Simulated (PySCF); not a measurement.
**C₂H₈Ge₂: core binding energies at several levels of theory**

Aim: compute the core binding energies of C₂H₈Ge₂ (`C=[CH][GeH2][GeH3]`) at several levels, and see how far they spread and what each costs.

Computed with PySCF 2.14.0, with density-fitted response routines of our own, on a single molecule in the gas phase. Atoms count from 0, in the outputs and in this text.

**1. The molecule as given**

12 atoms, charge 0, multiplicity 1; geometry from: GFN2-xTB. The atoms were then displaced at random by about 0.01 Å, so the start is not that level's minimum.

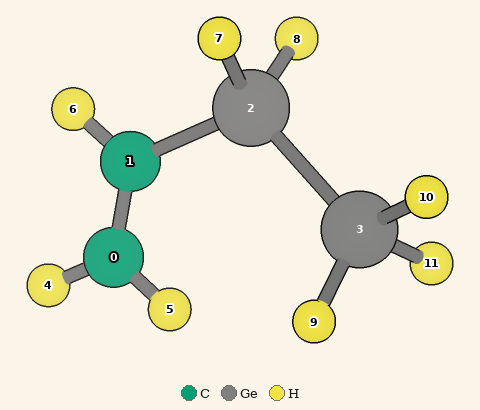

As it starts; carbon teal, germanium grey, hydrogen yellow, atoms numbered; sticks join atoms by distance.

**2. Geometry optimisation at PBE0-D3(BJ)/def2-SVP**

What the job is given:

```
{"job": {"xc": "PBE0", "basis": "def2-SVP", "d3": "d3bj", "grid": 1, "shake": 0.01, "kind": "geom"}, "charge": 0, "multiplicity": 1}
C      1.747560    -1.133400     0.193520
C      1.577300     0.149200     0.556590
Ge    -0.134660     1.113580     0.468460
Ge    -1.843790    -0.141900    -0.507110
H      2.668360    -1.636810     0.230990
H      0.887130    -1.676390    -0.190510
H      2.450950     0.696280     0.932820
H      0.136510     2.423910    -0.257520
H     -0.465450     1.572790     1.895530
H     -1.429620    -1.097540    -1.563630
H     -2.929190     0.697300    -1.160360
H     -2.625420    -0.995300     0.480460
```

The run is started by

```bash
$ OMP_NUM_THREADS=1 python probes_run.py task.json out
```

This one command runs all jobs of the session in turn.

Standard output:

```text
step   0  E = -4233.79300219  max force = 0.035475
step   1  E = -4233.80035138  max force = 0.009993
step   2  E = -4233.80079456  max force = 0.002162
step   3  E = -4233.80082940  max force = 0.001956
step   4  E = -4233.80088151  max force = 0.000566
step   5  E = -4233.80090047  max force = 0.000430
step   6  E = -4233.80092747  max force = 0.000931
step   7  E = -4233.80097931  max force = 0.001158
step   8  E = -4233.80108260  max force = 0.000931
step   9  E = -4233.80119557  max force = 0.000751
step  10  E = -4233.80126295  max force = 0.000357
step  11  E = -4233.80127744  max force = 0.000257
optimisation converged
```

Wall time 1.7 min (1 thread of Arm Neoverse V2, shared host); peak memory 0.53 GiB.

The steps of the relaxation:

```tsv
step	energy from step 0 (eV)	largest force component (eV/Å)
0	0.0000	1.8242
1	-0.2000	0.5139
2	-0.2120	0.1112
3	-0.2130	0.1006
4	-0.2144	0.0291
5	-0.2149	0.0221
6	-0.2157	0.0479
7	-0.2171	0.0595
8	-0.2199	0.0479
9	-0.2230	0.0386
10	-0.2248	0.0184
11	-0.2252	0.0132
```

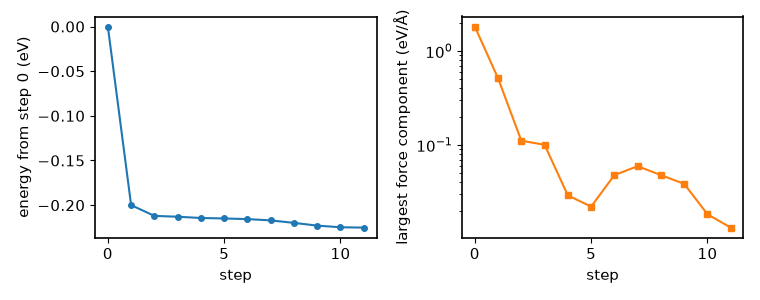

Energy and force, step by step.

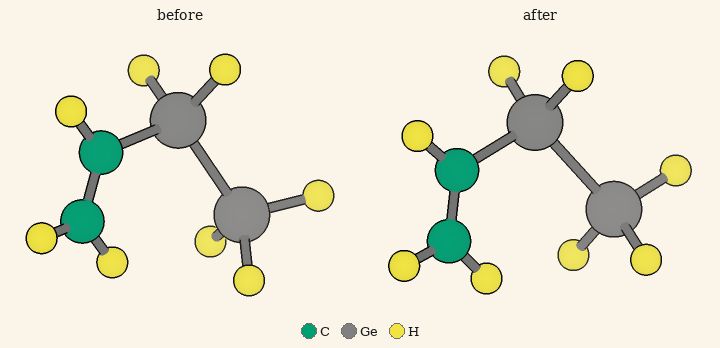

Before and after, at one scale.

Distances of close pairs at the start and the end, largest changes first:

```tsv
bond	before (Å)	after (Å)	change (Å)
Ge2–Ge3	2.334	2.421	+0.087
Ge3–H9	1.484	1.540	+0.057
C0–H4	1.050	1.096	+0.046
C1–Ge2	1.967	1.944	-0.022
Ge2–H7	1.522	1.544	+0.021
Ge3–H10	1.520	1.540	+0.020
Ge3–H11	1.521	1.540	+0.019
C0–H5	1.088	1.096	+0.009
```

The final coordinates are the input of the step that follows.

```tsv
at the end point	value
point group (found at 0.08 Å tolerance)	Cs
rotational constants (GHz, main isotopes)	4.092, 1.518, 1.138
dipole moment (D)	0.69
```

**3. X-ray photoelectron lines: SCAN, X2C**

What the job is given:

```
{"job": {"kind": "xps"}, "charge": 0, "multiplicity": 1}
C      1.653911    -1.234079     0.316416
C      1.699922     0.022171     0.766765
Ge     0.232702     1.290003     0.623579
Ge    -1.679965     0.268391    -0.453255
H      2.507238    -1.914015     0.416762
H      0.765976    -1.650655    -0.173594
H      2.621711     0.374258     1.247533
H      0.690297     2.522074    -0.186390
H     -0.159747     1.791839     2.029691
H     -1.312038    -0.217425    -1.867816
H     -2.824851     1.291065    -0.573239
H     -2.190745    -0.940605     0.353046
```

Method: delta-SCF UKS SCAN, pcX-2 on the ionised atom, pcseg-1 elsewhere, spin-free X2C.

Standard output:

```text
ground state, core basis on atom 0 (C), 153 functions
  cycle   1  E = -4268.86230108  |g| = 3.84e-01
  cycle   2  E = -4268.82562892  |g| = 5.09e-01
  cycle   3  E = -4268.90038858  |g| = 5.31e-02
  cycle   4  E = -4268.90093016  |g| = 4.07e-02
  cycle   5  E = -4268.90136960  |g| = 1.01e-02
  cycle   6  E = -4268.90139980  |g| = 2.13e-03
  cycle   7  E = -4268.90139861  |g| = 5.56e-04
  cycle   8  E = -4268.90140322  |g| = 1.34e-04
  E(ground) = -4269.16697918 Eh
hole in C 1s of atom 0
  cycle   1  E = -4257.64305542  |g| = 1.50e+00
  cycle   2  E = -4255.83198752  |g| = 2.08e+00
  cycle   3  E = -4257.94137736  |g| = 6.44e-01
  cycle   4  E = -4258.12602709  |g| = 4.49e-01
  cycle   5  E = -4258.21471736  |g| = 1.67e-01
  cycle   6  E = -4258.22730980  |g| = 3.46e-02
  cycle   7  E = -4258.22811000  |g| = 9.82e-03
  cycle   8  E = -4258.22821184  |g| = 3.80e-03
  cycle   9  E = -4258.22823307  |g| = 2.38e-03
  cycle  10  E = -4258.22824598  |g| = 1.21e-03
  cycle  11  E = -4258.22825130  |g| = 5.08e-04
  cycle  12  E = -4258.22825033  |g| = 1.81e-04
  E(ion) = -4258.49321190 Eh   <S^2> = 0.7945   hole on atom = 1.000   binding energy = 290.448 eV
ground state, core basis on atom 1 (C), 153 functions
  cycle   1  E = -4268.90239082  |g| = 6.29e-02
  cycle   2  E = -4268.90142431  |g| = 6.72e-02
  cycle   3  E = -4268.90221553  |g| = 3.92e-02
  cycle   4  E = -4268.90264059  |g| = 4.87e-03
  cycle   5  E = -4268.90264930  |g| = 7.97e-04
  cycle   6  E = -4268.90264728  |g| = 2.63e-04
  E(ground) = -4269.16824214 Eh
hole in C 1s of atom 1
  cycle   1  E = -4257.64431426  |g| = 1.51e+00
  cycle   2  E = -4255.04624739  |g| = 2.25e+00
  cycle   3  E = -4257.92980934  |g| = 6.34e-01
  cycle   4  E = -4258.17275303  |g| = 3.58e-01
  cycle   5  E = -4258.21628279  |g| = 2.01e-01
  cycle   6  E = -4258.23616775  |g| = 3.57e-02
  cycle   7  E = -4258.23696171  |g| = 1.03e-02
  cycle   8  E = -4258.23711110  |g| = 5.02e-03
  cycle   9  E = -4258.23718190  |g| = 3.73e-03
  cycle  10  E = -4258.23722192  |g| = 2.68e-03
  cycle  11  E = -4258.23724517  |g| = 1.32e-03
  cycle  12  E = -4258.23725306  |g| = 5.79e-04
  cycle  13  E = -4258.23725488  |g| = 2.15e-04
  E(ion) = -4258.50209704 Eh   <S^2> = 0.8240   hole on atom = 1.000   binding energy = 290.241 eV
```

Wall time 17 s (1 thread of Arm Neoverse V2, shared host); peak memory 0.47 GiB.

Binding energies by hole, beside the orbital energy of the ground state; the difference holds orbital relaxation and, for a density functional, its self-interaction error:

```tsv
hole	stands for	environment	ΔSCF (eV)	−ε (eV)	⟨S²⟩
C1s on C0	C0	terminal =CH2 carbon	290.45	274.0	0.794
C1s on C1	C1	alkene CH	290.24	274.0	0.824
```

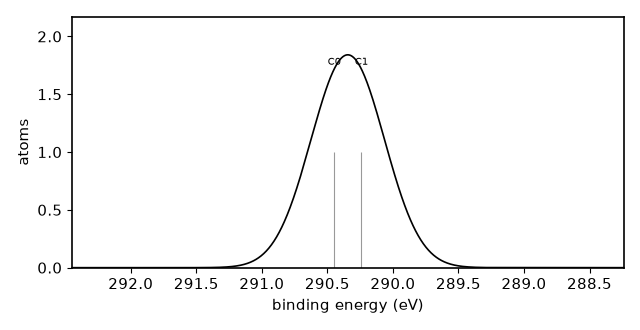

The C1s photoelectron lines, weighted by the number of atoms. Lines are broadened to a width of 0.60 eV (Gaussian).

**4. X-ray photoelectron lines: B3LYP, X2C**

Settings changed since step 3:

```diff
@@ -1,2 +1,2 @@
-{"job": {"kind": "xps"}, "charge": 0, "multiplicity": 1}
+{"job": {"kind": "xps", "xc": "B3LYP"}, "charge": 0, "multiplicity": 1}
 C      1.653911    -1.234079     0.316416
```

Method: delta-SCF UKS B3LYP, pcX-2 on the ionised atom, pcseg-1 elsewhere, spin-free X2C.

Standard output:

```text
ground state, core basis on atom 0 (C), 153 functions
  cycle   1  E = -4269.09401145  |g| = 3.17e-01
  cycle   2  E = -4269.08047052  |g| = 3.78e-01
  cycle   3  E = -4269.12043104  |g| = 3.04e-02
  cycle   4  E = -4269.12064405  |g| = 1.89e-02
  cycle   5  E = -4269.12072741  |g| = 6.63e-03
  cycle   6  E = -4269.12073907  |g| = 1.09e-03
  cycle   7  E = -4269.12073919  |g| = 1.61e-04
  E(ground) = -4269.12801312 Eh
hole in C 1s of atom 0
  cycle   1  E = -4257.86620472  |g| = 1.51e+00
  cycle   2  E = -4256.95639109  |g| = 1.91e+00
  cycle   3  E = -4258.37785111  |g| = 3.24e-01
  cycle   4  E = -4258.42722533  |g| = 1.44e-01
  cycle   5  E = -4258.43924810  |g| = 6.85e-02
  cycle   6  E = -4258.44145266  |g| = 1.05e-02
  cycle   7  E = -4258.44154901  |g| = 3.71e-03
  cycle   8  E = -4258.44157372  |g| = 1.62e-03
  cycle   9  E = -4258.44158120  |g| = 9.00e-04
  cycle  10  E = -4258.44158270  |g| = 2.37e-04
  E(ion) = -4258.44889341 Eh   <S^2> = 0.7715   hole on atom = 1.000   binding energy = 290.594 eV
ground state, core basis on atom 1 (C), 153 functions
  cycle   1  E = -4269.12146918  |g| = 4.31e-02
  cycle   2  E = -4269.12130751  |g| = 2.98e-02
  cycle   3  E = -4269.12136349  |g| = 2.59e-02
  cycle   4  E = -4269.12153676  |g| = 2.54e-03
  cycle   5  E = -4269.12153890  |g| = 1.82e-04
  E(ground) = -4269.12880710 Eh
hole in C 1s of atom 1
  cycle   1  E = -4257.86836610  |g| = 1.52e+00
  cycle   2  E = -4256.97551333  |g| = 1.95e+00
  cycle   3  E = -4258.38689076  |g| = 3.70e-01
  cycle   4  E = -4258.43280730  |g| = 1.96e-01
  cycle   5  E = -4258.45156627  |g| = 4.06e-02
  cycle   6  E = -4258.45256013  |g| = 6.73e-03
  cycle   7  E = -4258.45263006  |g| = 3.66e-03
  cycle   8  E = -4258.45266849  |g| = 1.96e-03
  cycle   9  E = -4258.45268953  |g| = 9.27e-04
  cycle  10  E = -4258.45269021  |g| = 3.01e-04
  E(ion) = -4258.46000954 Eh   <S^2> = 0.7777   hole on atom = 1.000   binding energy = 290.313 eV
```

It took 24 s on 1 thread of Arm Neoverse V2, shared host; peak memory 0.66 GiB.

The holes in one table. −ε is the ground-state orbital energy:

```tsv
hole	stands for	environment	ΔSCF (eV)	−ε (eV)	⟨S²⟩
C1s on C0	C0	terminal =CH2 carbon	290.59	277.3	0.771
C1s on C1	C1	alkene CH	290.31	277.3	0.778
```

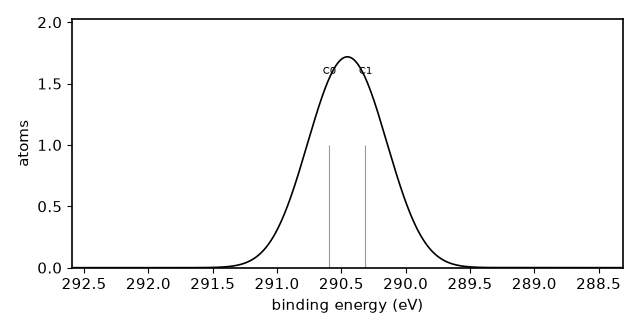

The C1s photoelectron lines, weighted by the number of atoms. Lines are broadened to a width of 0.60 eV (Gaussian).

**5. Core holes by ΔSCF: PBE0, X2C**

Settings changed since step 4:

```diff
@@ -1,2 +1,2 @@
-{"job": {"kind": "xps", "xc": "B3LYP"}, "charge": 0, "multiplicity": 1}
+{"job": {"kind": "xps", "xc": "PBE0"}, "charge": 0, "multiplicity": 1}
 C      1.653911    -1.234079     0.316416
```

With the program's defaults for keys left out, this is: delta-SCF UKS PBE0, pcX-2 on the ionised atom, pcseg-1 elsewhere, spin-free X2C.

Standard output:

```text
ground state, core basis on atom 0 (C), 153 functions
  cycle   1  E = -4268.35859189  |g| = 2.76e-01
  cycle   2  E = -4268.35425669  |g| = 2.96e-01
  cycle   3  E = -4268.37878493  |g| = 2.48e-02
  cycle   4  E = -4268.37893998  |g| = 1.31e-02
  cycle   5  E = -4268.37897952  |g| = 5.33e-03
  cycle   6  E = -4268.37898524  |g| = 7.64e-04
  cycle   7  E = -4268.37898737  |g| = 1.38e-04
  E(ground) = -4268.38475057 Eh
hole in C 1s of atom 0
  cycle   1  E = -4257.14502104  |g| = 1.51e+00
  cycle   2  E = -4256.47180480  |g| = 1.76e+00
  cycle   3  E = -4257.66719691  |g| = 3.05e-01
  cycle   4  E = -4257.71429318  |g| = 9.06e-02
  cycle   5  E = -4257.71970767  |g| = 3.03e-02
  cycle   6  E = -4257.72019859  |g| = 8.86e-03
  cycle   7  E = -4257.72027526  |g| = 4.50e-03
  cycle   8  E = -4257.72031856  |g| = 2.27e-03
  cycle   9  E = -4257.72033766  |g| = 1.07e-03
  cycle  10  E = -4257.72034012  |g| = 2.72e-04
  E(ion) = -4257.72614484 Eh   <S^2> = 0.7818   hole on atom = 1.000   binding energy = 290.035 eV
ground state, core basis on atom 1 (C), 153 functions
  cycle   1  E = -4268.38032137  |g| = 5.93e-02
  cycle   2  E = -4268.38016158  |g| = 3.03e-02
  cycle   3  E = -4268.38011026  |g| = 3.33e-02
  cycle   4  E = -4268.38040022  |g| = 8.75e-04
  cycle   5  E = -4268.38040269  |g| = 1.56e-04
  E(ground) = -4268.38616673 Eh
hole in C 1s of atom 1
  cycle   1  E = -4257.14561833  |g| = 1.52e+00
  cycle   2  E = -4256.47099516  |g| = 1.81e+00
  cycle   3  E = -4257.66238102  |g| = 3.80e-01
  cycle   4  E = -4257.71206759  |g| = 1.86e-01
  cycle   5  E = -4257.72943194  |g| = 3.14e-02
  cycle   6  E = -4257.73006607  |g| = 6.48e-03
  cycle   7  E = -4257.73016875  |g| = 4.11e-03
  cycle   8  E = -4257.73023789  |g| = 2.37e-03
  cycle   9  E = -4257.73026803  |g| = 1.01e-03
  cycle  10  E = -4257.73026792  |g| = 3.15e-04
  E(ion) = -4257.73608953 Eh   <S^2> = 0.7921   hole on atom = 1.000   binding energy = 289.803 eV
```

Wall time 24 s (1 thread of Arm Neoverse V2, shared host); peak memory 0.62 GiB.

Binding energies by hole, beside the orbital energy of the ground state; the difference holds orbital relaxation and, for a density functional, its self-interaction error:

```tsv
hole	stands for	environment	ΔSCF (eV)	−ε (eV)	⟨S²⟩
C1s on C0	C0	terminal =CH2 carbon	290.04	278.7	0.782
C1s on C1	C1	alkene CH	289.80	278.7	0.792
```

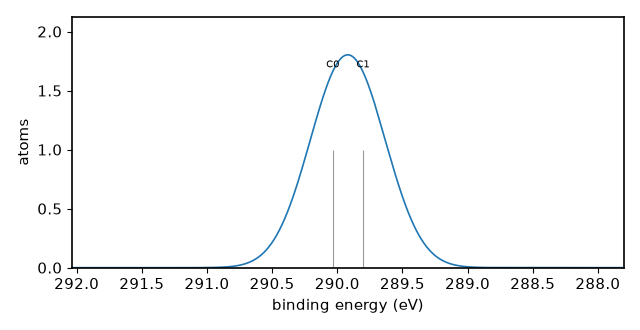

The C1s photoelectron lines, weighted by the number of atoms. Lines are broadened to a width of 0.60 eV (Gaussian).

**6. Core holes by ΔSCF: PBE, X2C**

Settings changed since step 5:

```diff
@@ -1,2 +1,2 @@
-{"job": {"kind": "xps", "xc": "PBE0"}, "charge": 0, "multiplicity": 1}
+{"job": {"kind": "xps", "xc": "PBE"}, "charge": 0, "multiplicity": 1}
 C      1.653911    -1.234079     0.316416
```

Level: delta-SCF UKS PBE, pcX-2 on the ionised atom, pcseg-1 elsewhere, spin-free X2C.

Standard output:

```text
ground state, core basis on atom 0 (C), 153 functions
  cycle   1  E = -4268.22894242  |g| = 4.09e-01
  cycle   2  E = -4268.16131694  |g| = 6.23e-01
  cycle   3  E = -4268.27298468  |g| = 5.89e-02
  cycle   4  E = -4268.27397296  |g| = 3.13e-02
  cycle   5  E = -4268.27419543  |g| = 1.46e-02
  cycle   6  E = -4268.27425553  |g| = 2.82e-03
  cycle   7  E = -4268.27426191  |g| = 4.88e-04
  E(ground) = -4268.28226928 Eh
hole in C 1s of atom 0
  cycle   1  E = -4257.05474370  |g| = 1.52e+00
  cycle   2  E = -4254.80910629  |g| = 2.32e+00
  cycle   3  E = -4257.31515136  |g| = 6.69e-01
  cycle   4  E = -4257.45149174  |g| = 6.00e-01
  cycle   5  E = -4257.61404664  |g| = 1.76e-01
  cycle   6  E = -4257.62865702  |g| = 4.05e-02
  cycle   7  E = -4257.62973345  |g| = 1.09e-02
  cycle   8  E = -4257.62981014  |g| = 2.23e-03
  cycle   9  E = -4257.62981152  |g| = 8.75e-04
  cycle  10  E = -4257.62981458  |g| = 3.78e-04
  E(ion) = -4257.63786081 Eh   <S^2> = 0.7708   hole on atom = 1.000   binding energy = 289.649 eV
ground state, core basis on atom 1 (C), 153 functions
  cycle   1  E = -4268.27504528  |g| = 7.39e-02
  cycle   2  E = -4268.27428142  |g| = 5.73e-02
  cycle   3  E = -4268.27375264  |g| = 7.18e-02
  cycle   4  E = -4268.27516262  |g| = 5.19e-03
  cycle   5  E = -4268.27517262  |g| = 4.59e-04
  E(ground) = -4268.28317113 Eh
hole in C 1s of atom 1
  cycle   1  E = -4257.05348616  |g| = 1.53e+00
  cycle   2  E = -4254.06603474  |g| = 2.47e+00
  cycle   3  E = -4257.31340756  |g| = 6.48e-01
  cycle   4  E = -4257.52364670  |g| = 4.80e-01
  cycle   5  E = -4257.60906950  |g| = 2.31e-01
  cycle   6  E = -4257.63638502  |g| = 4.62e-02
  cycle   7  E = -4257.63767198  |g| = 9.98e-03
  cycle   8  E = -4257.63774634  |g| = 2.39e-03
  cycle   9  E = -4257.63775216  |g| = 1.09e-03
  cycle  10  E = -4257.63775391  |g| = 6.22e-04
  cycle  11  E = -4257.63775401  |g| = 1.35e-04
  E(ion) = -4257.64582353 Eh   <S^2> = 0.7765   hole on atom = 1.000   binding energy = 289.457 eV
```

Wall time 10 s (1 thread of Arm Neoverse V2, shared host); peak memory 0.46 GiB.

The holes in one table. −ε is the ground-state orbital energy:

```tsv
hole	stands for	environment	ΔSCF (eV)	−ε (eV)	⟨S²⟩
C1s on C0	C0	terminal =CH2 carbon	289.65	269.4	0.771
C1s on C1	C1	alkene CH	289.46	269.5	0.776
```

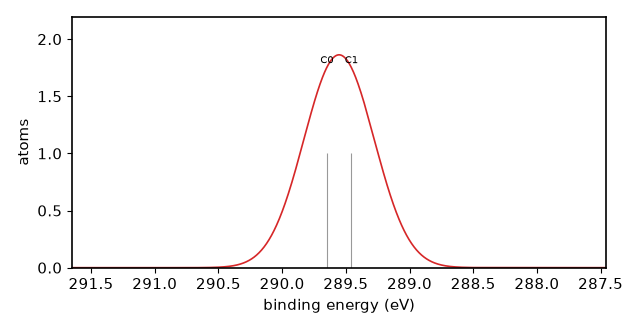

The C1s photoelectron lines, weighted by the number of atoms. Lines are broadened to a width of 0.60 eV (Gaussian).

**7. Core holes by ΔSCF: HF, X2C**

Settings changed since step 6:

```diff
@@ -1,2 +1,2 @@
-{"job": {"kind": "xps", "xc": "PBE"}, "charge": 0, "multiplicity": 1}
+{"job": {"kind": "xps", "xc": "HF"}, "charge": 0, "multiplicity": 1}
 C      1.653911    -1.234079     0.316416
```

Level: delta-SCF UKS HF, pcX-2 on the ionised atom, pcseg-1 elsewhere, spin-free X2C.

Standard output:

```text
ground state, core basis on atom 0 (C), 153 functions
  cycle   1  E = -4264.98736069  |g| = 3.05e-01
  cycle   2  E = -4265.02916446  |g| = 8.47e-02
  cycle   3  E = -4265.03265412  |g| = 2.59e-02
  cycle   4  E = -4265.03290396  |g| = 5.69e-03
  cycle   5  E = -4265.03291605  |g| = 1.81e-03
  cycle   6  E = -4265.03291767  |g| = 5.41e-04
  cycle   7  E = -4265.03291783  |g| = 1.38e-04
  E(ground) = -4265.03291783 Eh
hole in C 1s of atom 0
  cycle   1  E = -4253.78184672  |g| = 1.49e+00
  cycle   2  E = -4254.10550835  |g| = 8.66e-01
  cycle   3  E = -4254.35379167  |g| = 1.23e-01
  cycle   4  E = -4254.36194797  |g| = 3.90e-02
  cycle   5  E = -4254.36332650  |g| = 2.24e-02
  cycle   6  E = -4254.36476183  |g| = 1.46e-02
  cycle   7  E = -4254.36575560  |g| = 1.08e-02
  cycle   8  E = -4254.36660882  |g| = 6.37e-03
  cycle   9  E = -4254.36698346  |g| = 2.27e-03
  cycle  10  E = -4254.36700499  |g| = 7.98e-04
  cycle  11  E = -4254.36700706  |g| = 2.92e-04
  E(ion) = -4254.36700706 Eh   <S^2> = 0.9247   hole on atom = 1.000   binding energy = 290.234 eV
ground state, core basis on atom 1 (C), 153 functions
  cycle   1  E = -4265.03580582  |g| = 2.73e-02
  cycle   2  E = -4265.03588474  |g| = 5.59e-03
  cycle   3  E = -4265.03589114  |g| = 3.34e-03
  cycle   4  E = -4265.03589380  |g| = 3.30e-04
  E(ground) = -4265.03589380 Eh
hole in C 1s of atom 1
  cycle   1  E = -4253.79264105  |g| = 1.50e+00
  cycle   2  E = -4254.07470557  |g| = 9.35e-01
  cycle   3  E = -4254.37152209  |g| = 1.35e-01
  cycle   4  E = -4254.38050890  |g| = 3.67e-02
  cycle   5  E = -4254.38179034  |g| = 2.21e-02
  cycle   6  E = -4254.38327471  |g| = 1.66e-02
  cycle   7  E = -4254.38485291  |g| = 1.33e-02
  cycle   8  E = -4254.38641813  |g| = 8.32e-03
  cycle   9  E = -4254.38707636  |g| = 2.71e-03
  cycle  10  E = -4254.38710026  |g| = 1.09e-03
  cycle  11  E = -4254.38710667  |g| = 4.63e-04
  E(ion) = -4254.38710667 Eh   <S^2> = 1.0037   hole on atom = 1.000   binding energy = 289.768 eV
```

Run time: 17 s. Hardware: 1 thread of Arm Neoverse V2, shared host; peak memory 0.54 GiB.

The holes in one table. −ε is the ground-state orbital energy:

```tsv
hole	stands for	environment	ΔSCF (eV)	−ε (eV)	⟨S²⟩
C1s on C0	C0	terminal =CH2 carbon	290.23 (doubtful)	306.2	0.925
C1s on C1	C1	alkene CH	289.77 (doubtful)	305.9	1.004
```

Doubtful: the ion did not converge, its hole moved, or its ⟨S²⟩ is well above 0.75.

(Part 1 of 2 ends here.)
